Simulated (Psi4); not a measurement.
**AlO: frequency calculation**

The run: frequency calculation of AlO (oxoaluminum), multiplicity 2. Method and program: M06-2X/6-31G**, UKS (Psi4 1.11).

The geometry was optimised with M06-2X/6-31G**.

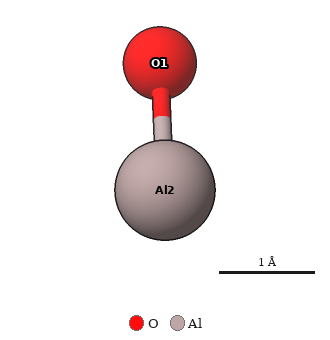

**Figure 1.** The structure as given in the input (ball-and-stick view, seen at an oblique angle; atoms are numbered from 1 in the order of the input). Sticks mark near contacts. Bond lengths as drawn: Al–O 1.62 Å.

## Input (run.py)
```python
import numpy as np
from ase.calculators.psi4 import Psi4
from ase.io import read
from ase.vibrations import Vibrations

atoms = read('alo.xyz')
calc = Psi4(atoms=atoms, method='m06-2x', basis='6-31G**', memory='1600MB', num_threads=1, charge=0, multiplicity=2, label='psi4-calc', reference='uks')
atoms.calc = calc

vib = Vibrations(atoms, delta=0.02)
vib.run()
vib.summary()
```

## File alo.xyz
```
2
AlO
O      0.000000     0.000000    -0.031322
Al     0.000000     0.000000     1.588618
```

Machine: 1 thread of Intel Xeon (Sapphire Rapids), 64 GiB of memory available, shared host.

Command:
```bash
python run.py
```

## Output
```
gradient() will perform analytic gradient computation.

   => Loading Basis Set <=

    Name: 6-31G**
    Role: ORBITAL
    Keyword: BASIS

         ---------------------------------------------------------
                                   SCF
                              UKS Reference
                        1 Threads,   1525 MiB Core
         ---------------------------------------------------------

  ==> Geometry <==

    Molecular point group: c1
    Full point group: C_inf_v

    Geometry (in Angstrom), charge = 0, multiplicity = 2:

       Center              X                  Y                   Z               Mass
    ------------   -----------------  -----------------  -----------------  -----------------
         O            0.000000000000     0.000000000000    -1.029589485733    15.994914619570
         AL           0.000000000000     0.000000000000     0.610350514267    26.981538530000

  Running in c1 symmetry.

  Rotational constants: A = ************  B =      0.62420  C =      0.62420 [cm^-1]
  Rotational constants: A = ************  B =  18712.99129  C =  18712.99129 [MHz]
  Nuclear repulsion =   33.558806974450292

  Charge       = 0
  Multiplicity = 2
  Electrons    = 21
  Nalpha       = 11
  Nbeta        = 10

  ==> Algorithm <==

  SCF Algorithm Type is DF.
  DIIS enabled.
  MOM disabled.
  Fractional occupation disabled.
  Guess Type is SAD.
  Energy threshold   = 1.00e-08
  Density threshold  = 1.00e-08
  Integral threshold = 1.00e-12

  ==> Primary Basis <==

  Basis Set: 6-31G**
    Blend: 6-31G**
    Number of shells: 14
    Number of basis functions: 34
    Number of Cartesian functions: 34
    Spherical Harmonics?: false
    Max angular momentum: 2

  ==> DFT Potential <==

   => LibXC <=

    Version 7.1.2

   => Composite Functional: M06-2X <=

    Deriv               =              1
    GGA                 =           TRUE
    Meta                =           TRUE

    Exchange Hybrid     =           TRUE
    MP2 Hybrid          =          FALSE

   => Exchange Functionals <=

    1.0000   XC_HYB_MGGA_X_M06_2X

   => Exact (HF) Exchange <=

    0.5400               HF

   => Correlation Functionals <=

    1.0000   XC_MGGA_C_M06_2X

   => LibXC Density Thresholds  <==

    XC_MGGA_C_M06_2X:  1.00E-12
    XC_HYB_MGGA_X_M06_2X:  1.00E-15

   => Molecular Quadrature <=

    Radial Scheme          =       TREUTLER
    Pruning Scheme         =           NONE
    Nuclear Scheme         =       TREUTLER

    Blocking Scheme        =         OCTREE
    BS radius alpha        =              1
    Pruning alpha          =              1
    Radial Points          =             75
    Spherical Points       =            302
    Total Points           =          43457
    Total Blocks           =            406
    Max Points             =            255
    Max Functions          =             34
    Weights Tolerance      =       1.00E-15

   => Loading Basis Set <=

    Name: (6-31G** AUX)
    Role: JKFIT
    Keyword: DF_BASIS_SCF

  ==> Integral Setup <==

  DFHelper Memory: AOs need 0.002 GiB; user supplied 1.020 GiB.
  SCF_SUBTYPE=INCORE selected. In-core MEM_DF algorithm will be used.
  Using in-core AOs.

  ==> MemDFJK: Density-Fitted J/K Matrices <==

    J tasked:                   Yes
    K tasked:                   Yes
    wK tasked:                   No
    Memory [MiB]:              1044
    Algorithm:                 Core
    Schwarz Cutoff:           1E-12
    Mask sparsity (%):       0.1730
    Fitting Condition:        1E-10

   => Auxiliary Basis Set <=

  Basis Set: (6-31G** AUX)
    Blend: CC-PVDZ-JKFIT
    Number of shells: 60
    Number of basis functions: 211
    Number of Cartesian functions: 211
    Spherical Harmonics?: false
    Max angular momentum: 3

  Cached 100.0% of DFT collocation blocks in 0.098 [GiB].

  Minimum eigenvalue in the overlap matrix is 1.0007404156E-02.
  Reciprocal condition number of the overlap matrix is 2.0833025820E-03.
    Using symmetric orthogonalization.

  ==> Pre-Iterations <==

  SCF Guess: Superposition of Atomic Densities via on-the-fly atomic UHF (no occupation information).

   -------------------------
    Irrep   Nso     Nmo
   -------------------------
     A         34      34
   -------------------------
    Total      34      34
   -------------------------

  ==> Iterations <==

                           Total Energy        Delta E     RMS |[F,P]|

   @DF-UKS iter SAD:  -316.77534130913227   -3.16775e+02   0.00000e+00
   @DF-UKS iter   1:  -317.17187800646320   -3.96537e-01   2.46150e-02 ADIIS/DIIS
   @DF-UKS iter   2:  -312.05480304185232    5.11707e+00   7.04682e-02 ADIIS/DIIS
   @DF-UKS iter   3:  -317.26594984327915   -5.21115e+00   2.20944e-02 ADIIS/DIIS
   @DF-UKS iter   4:  -317.48300223104661   -2.17052e-01   8.72574e-03 ADIIS/DIIS
   @DF-UKS iter   5:  -317.53063232819397   -4.76301e-02   1.90895e-03 ADIIS/DIIS
   @DF-UKS iter   6:  -317.53256582152727   -1.93349e-03   1.03919e-03 ADIIS/DIIS
   @DF-UKS iter   7:  -317.53353048889915   -9.64667e-04   4.28516e-04 ADIIS/DIIS
   @DF-UKS iter   8:  -317.53394374881412   -4.13260e-04   1.39670e-04 ADIIS/DIIS
   @DF-UKS iter   9:  -317.53404580948609   -1.02061e-04   1.60347e-04 ADIIS/DIIS
   @DF-UKS iter  10:  -317.53410301562155   -5.72061e-05   5.24945e-05 DIIS
   @DF-UKS iter  11:  -317.53411120444980   -8.18883e-06   2.22478e-05 DIIS
   @DF-UKS iter  12:  -317.53411270974522   -1.50530e-06   6.50000e-06 DIIS
   @DF-UKS iter  13:  -317.53411284247397   -1.32729e-07   1.17454e-06 DIIS
   @DF-UKS iter  14:  -317.53411284583535   -3.36138e-09   2.08682e-07 DIIS
   @DF-UKS iter  15:  -317.53411284605312   -2.17767e-10   2.61235e-08 DIIS
   @DF-UKS iter  16:  -317.53411284605522   -2.10321e-12   1.06888e-08 DIIS
   @DF-UKS iter  17:  -317.53411284605562   -3.97904e-13   1.95155e-09 DIIS
  Energy and wave function converged.

  ==> Post-Iterations <==

   Electrons on quadrature grid:
      Nalpha   =   11.0000040278 ; deviation = 4.028e-06
      Nbeta    =   10.0000040826 ; deviation = 4.083e-06
      Ntotal   =   21.0000081104 ; deviation = 8.110e-06

   @Spin Contamination Metric:   1.206999219E-02
   @S^2 Expected:                7.500000000E-01
   @S^2 Observed:                7.620699922E-01
   @S   Expected:                5.000000000E-01
   @S   Observed:                5.000000000E-01

    Orbital Energies [Eh]
    ---------------------

    Alpha Occupied:

       1A    -56.882731     2A    -19.600974     3A     -4.405902
       4A     -2.905130     5A     -2.904400     6A     -2.904400
       7A     -0.989804     8A     -0.436910     9A     -0.341916
      10A     -0.341916    11A     -0.319589

    Alpha Virtual:

      12A     -0.015091    13A     -0.015091    14A      0.067022
      15A      0.146461    16A      0.217909    17A      0.217909
      18A      0.323401    19A      0.476434    20A      0.476447
      21A      0.555819    22A      0.555819    23A      0.842214
      24A      1.106810    25A      1.106810    26A      1.118027
      27A      1.350911    28A      1.932335    29A      1.932615
      30A      2.025886    31A      2.087224    32A      2.087224
      33A      2.558303    34A      3.644719

    Beta Occupied:

       1A    -56.879900     2A    -19.593453     3A     -4.403094
       4A     -2.903605     5A     -2.903605     6A     -2.897416
       7A     -0.956599     8A     -0.355639     9A     -0.327491
      10A     -0.327491

    Beta Virtual:

      11A     -0.120058    12A     -0.000095    13A     -0.000095
      14A      0.054861    15A      0.132098    16A      0.209366
      17A      0.209366    18A      0.340954    19A      0.493444
      20A      0.493466    21A      0.569556    22A      0.569556
      23A      0.857915    24A      1.113238    25A      1.113238
      26A      1.153412    27A      1.354567    28A      1.937993
      29A      1.938302    30A      2.011338    31A      2.099043
      32A      2.099043    33A      2.564082    34A      3.661550

    Final Occupation by Irrep:
              A
    DOCC [    10 ]
    SOCC [     1 ]
    NA   [    11 ]
    NB   [    10 ]

  @DF-UKS Final Energy:  -317.53411284605562

   => Energetics <=

    Nuclear Repulsion Energy =             33.5588069744502917
    One-Electron Energy =                -507.9931455082961520
    Two-Electron Energy =                 169.8355336394708957
    DFT Exchange-Correlation Energy =     -12.9353079516806648
    Empirical Dispersion Energy =           0.0000000000000000
    VV10 Nonlocal Energy =                  0.0000000000000000
    Total Energy =                       -317.5341128460556206

  UHF NO Occupations:
  HONO-2 :    9  A 1.9997501
  HONO-1 :   10  A 1.9944890
  HONO-0 :   11  A 1.0000000
  LUNO+0 :   12  A 0.0055110
  LUNO+1 :   13  A 0.0002499
  LUNO+2 :   14  A 0.0002499
  LUNO+3 :   15  A 0.0000373

Computation Completed

Properties will be evaluated at   0.000000,   0.000000,   0.000000 [a0]

Properties computed using the SCF density matrix

 Multipole Moments:

 ------------------------------------------------------------------------------------
     Multipole            Electronic (a.u.)      Nuclear  (a.u.)        Total (a.u.)
 ------------------------------------------------------------------------------------

 L = 1.  Multiply by 2.5417464519 to convert [e a0] to [Debye]
 Dipole X            :          0.0000000            0.0000000            0.0000000
 Dipole Y            :          0.0000000            0.0000000            0.0000000
 Dipole Z            :          2.3014299           -0.5709981            1.7304318
 Magnitude           :                                                    1.7304318

 ------------------------------------------------------------------------------------

	total time  =          2 seconds =       0.03 minutes

         ------------------------------------------------------------
                                   SCF GRAD
         ------------------------------------------------------------

  ==> Geometry <==

    Molecular point group: c1
    Full point group: C_inf_v

    Geometry (in Angstrom), charge = 0, multiplicity = 2:

       Center              X                  Y                   Z               Mass
    ------------   -----------------  -----------------  -----------------  -----------------
         O            0.000000000000     0.000000000000    -1.029589485733    15.994914619570
         AL           0.000000000000     0.000000000000     0.610350514267    26.981538530000

  Nuclear repulsion =   33.558806974450292

  ==> Basis Set <==

  Basis Set: 6-31G**
    Blend: 6-31G**
    Number of shells: 14
    Number of basis functions: 34
    Number of Cartesian functions: 34
    Spherical Harmonics?: false
    Max angular momentum: 2

  ==> DFJKGrad: Density-Fitted SCF Gradients <==

    Gradient:                    1
    J tasked:                  Yes
    K tasked:                  Yes
    wK tasked:                  No
    Integrals threads:           1
    Memory [MiB]:             1144
    Schwarz Cutoff:          1E-12
    Fitting Condition:       1E-10

   => Auxiliary Basis Set <=

  Basis Set: (6-31G** AUX)
    Blend: CC-PVDZ-JKFIT
    Number of shells: 60
    Number of basis functions: 211
    Number of Cartesian functions: 211
    Spherical Harmonics?: false
    Max angular momentum: 3

  ==> DFT Potential <==

   => LibXC <=

    Version 7.1.2

   => Composite Functional: M06-2X <=

    Deriv               =              1
    GGA                 =           TRUE
    Meta                =           TRUE

    Exchange Hybrid     =           TRUE
    MP2 Hybrid          =          FALSE

   => Exchange Functionals <=

    1.0000   XC_HYB_MGGA_X_M06_2X

   => Exact (HF) Exchange <=

    0.5400               HF

   => Correlation Functionals <=

    1.0000   XC_MGGA_C_M06_2X

   => LibXC Density Thresholds  <==

    XC_MGGA_C_M06_2X:  1.00E-12
    XC_HYB_MGGA_X_M06_2X:  1.00E-15

   => Molecular Quadrature <=

    Radial Scheme          =       TREUTLER
    Pruning Scheme         =           NONE
    Nuclear Scheme         =       TREUTLER

    Blocking Scheme        =         OCTREE
    BS radius alpha        =              1
    Pruning alpha          =              1
    Radial Points          =             75
    Spherical Points       =            302
    Total Points           =          43457
    Total Blocks           =            406
    Max Points             =            255
    Max Functions          =             34
    Weights Tolerance      =       1.00E-15

  -Total Gradient:
     Atom            X                  Y                   Z
    ------   -----------------  -----------------  -----------------
       1       -0.000000000000     0.000000000000    -0.013560293268
       2        0.000000000000     0.000000000000     0.013597325558

	total time  =          0 seconds =       0.00 minutes
```

## Standard output
```
---------------------
  #    meV     cm^-1
---------------------
  0    0.4i      3.0i
  1    0.4i      3.0i
  2    0.1i      1.0i
  3    0.8       6.7
  4    0.8       6.7
  5  124.8    1006.3
---------------------
Zero-point energy: 0.063 eV
```

## Key numbers

| quantity | value |
| --- | --- |
| outcome | converged |
| total energy | −317.534372 hartree |
| basis functions | 34 |
| ⟨S²⟩ | 0.762 |
| dipole moment | 4.41 D |
| wall time | 43 s |
| peak memory | 0.42 GiB |
